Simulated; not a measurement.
```sh
dft run in.yaml --threads 2 --pin off --events-out ev --progress --plain --max-ram 4352MiB
```

```yaml
crystal:
  periodic: [false, false, false]
  atoms:
    - {symbol: F, position_ang: [1.147437, -0.562690, 2.142551]}
    - {symbol: C, position_ang: [0.107238, -0.117946, -0.248542]}
    - {symbol: F, position_ang: [0.363403, -1.004597, 0.542869]}
    - {symbol: Cl, position_ang: [0.322423, 1.424838, -0.179968]}
basis:
  gaussian: {orbitals: def2-TZVPP}
total_charge: 1
hamiltonian: {xc: pbe0, dispersion: d4}
output: {orbitals: {seedname: orbitals}}
```

Describe the molecule in this file.

The species is CClF₂⁺. Judged by distances it falls into 2 fragments: F, CClF. The point group is Cs. All atoms lie on one plane. Coordination: 1 C bent.

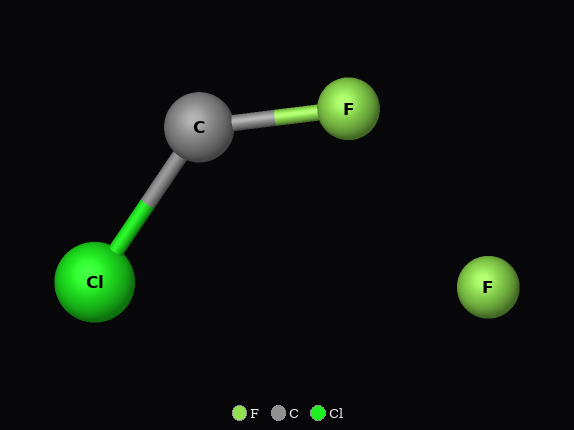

Run time: the PBE0-D4/def2-TZVPP run behind this (4 atoms in its input) took 1.7 s on 2 threads of Arm Neoverse V1. The host was shared, and the program was a development build.
